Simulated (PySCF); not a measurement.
**Excited-state calculation of C$_{3}$H$_{5}$F**

C$_{3}$H$_{5}$F (2-fluoropropene), SMILES C=C(C)F, computed with TDDFT PW91/pcSseg-2, vertical, IEF-PCM acetonitrile (non-equilibrium linear response), core orbitals frozen in the response (PySCF 2.14.0).

The geometry comes from this level: GFN2-xTB. It belongs to a series of runs on one base structure; here: solvent acetonitrile; PW91/pcSseg-2; 6 states; grid level 1.

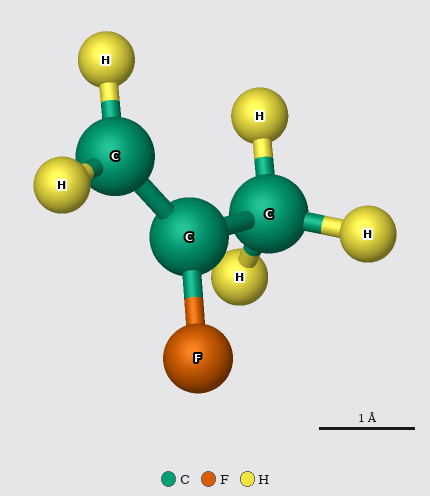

Figure 1. The structure (ball-and-stick view, seen at a tilt).

## Input
```
{"job": {"kind": "uv", "xc": "PW91", "basis": "pcSseg-2", "solvent": "acetonitrile", "nstates": 6, "ntriplets": 2, "tda": false, "grid": 1}, "charge": 0, "multiplicity": 1}
C      1.241174    -0.109019     0.651872
C      0.281402     0.377482    -0.109968
C     -1.065056    -0.195364    -0.381382
F      0.483790     1.551180    -0.759521
H      1.108664    -1.035395     1.176768
H      2.178049     0.405097     0.766815
H     -1.835422     0.510475    -0.072676
H     -1.194975    -1.130160     0.153377
H     -1.184064    -0.368303    -1.450465
```

The first line tells a small driver script what to run in PySCF; the rest is the geometry in Å.

Machine: 1 CPU thread, shared host.

Command:
```bash
OMP_NUM_THREADS=1 python <driver script> task.json out
```

## Log
```
final grid: 33200 points
cycle   1  E = -217.0806732023  dE =  2.961e-01  |g| = 6.394e-01  |ddm| = 1.932e+00
cycle   2  E = -216.9613072391  dE =  1.194e-01  |g| = 9.914e-01  |ddm| = 1.198e+00
cycle   3  E = -217.1578038733  dE = -1.965e-01  |g| = 1.655e-01  |ddm| = 8.081e-01
cycle   4  E = -217.1641865627  dE = -6.383e-03  |g| = 4.103e-02  |ddm| = 1.248e-01
cycle   5  E = -217.1645375083  dE = -3.509e-04  |g| = 1.786e-02  |ddm| = 3.498e-02
cycle   6  E = -217.1645982412  dE = -6.073e-05  |g| = 5.037e-03  |ddm| = 1.323e-02
cycle   7  E = -217.1646030562  dE = -4.815e-06  |g| = 1.065e-03  |ddm| = 3.727e-03
cycle   8  E = -217.1646032996  dE = -2.434e-07  |g| = 2.458e-04  |ddm| = 8.967e-04
cycle   9  E = -217.1646033133  dE = -1.370e-08  |g| = 2.848e-05  |ddm| = 1.996e-04
cycle  10  E = -217.1646033135  dE = -1.950e-10  |g| = 4.807e-06  |ddm| = 2.605e-05
converged SCF energy = -217.1646033135

Static polarisability (au): isotropic 50.242, principal 37.907 45.805 67.015

Singlet excitations
state   eV       nm        f      main configurations
  1   6.3453    195.4   0.00466   H->L+1 1.00
  2   7.0451    176.0   0.42416   H->L 0.89
  3   7.3025    169.8   0.02923   H->L+2 1.00
  4   7.4865    165.6   0.00061   H->L+3 1.00
  5   8.1906    151.4   0.00128   H-1->L 0.73, H->L+5 0.26
  6   8.2235    150.8   0.00174   H->L+5 0.73, H-1->L 0.26

Triplet excitations (Tamm-Dancoff, eV): 4.6111 6.2352
```

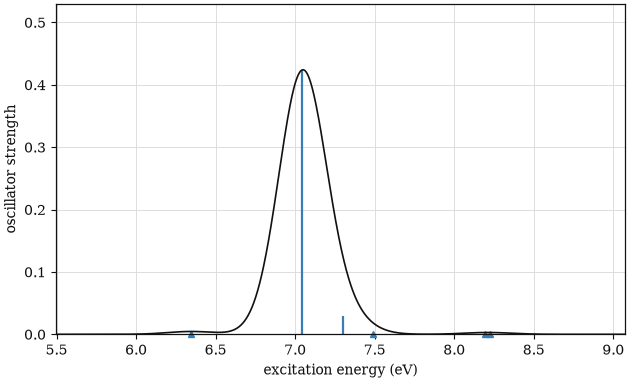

Figure 2. Computed excitations as sticks (degenerate states added up, dark ones marked on the axis), with a Gaussian envelope of 0.35 eV full width at half maximum, scaled to the tallest. Of the 6 states the lowest lies at 6.35 eV (f = 0.005); the strongest line is at 7.05 eV, or 176 nm (f = 0.424).

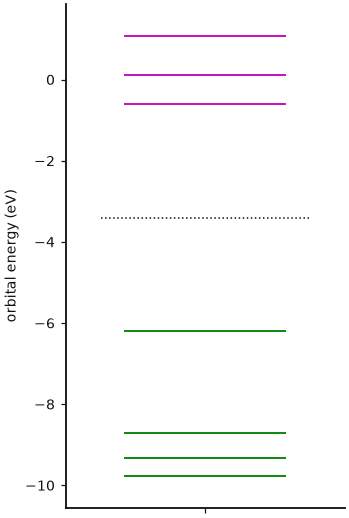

Figure 3. Orbital energies near the frontier; the dotted line parts filled from empty levels, and levels within 0.02 eV of each other stand side by side. Highest filled −6.21 eV, lowest empty −0.61 eV, 5.60 eV apart.

## Summary

```json
{"quantity": "outcome", "value": "converged"}
{"quantity": "total energy", "value": "−217.164603 hartree"}
{"quantity": "HOMO", "value": "−6.21 eV"}
{"quantity": "LUMO", "value": "−0.61 eV"}
{"quantity": "dipole moment", "value": "1.96 D"}
{"quantity": "mean polarisability", "value": "50.24 a.u."}
{"quantity": "lowest singlet excitation", "value": "6.35 eV"}
{"quantity": "wall time", "value": "8.8 s"}
{"quantity": "peak memory", "value": "0.65 GiB"}
```

## Notes

Settings chosen away from the usual ones: solvent acetonitrile; PW91/pcSseg-2; 6 states; grid level 1.

Hardware used: one thread of Arm Neoverse V1. The machine was shared with other jobs.
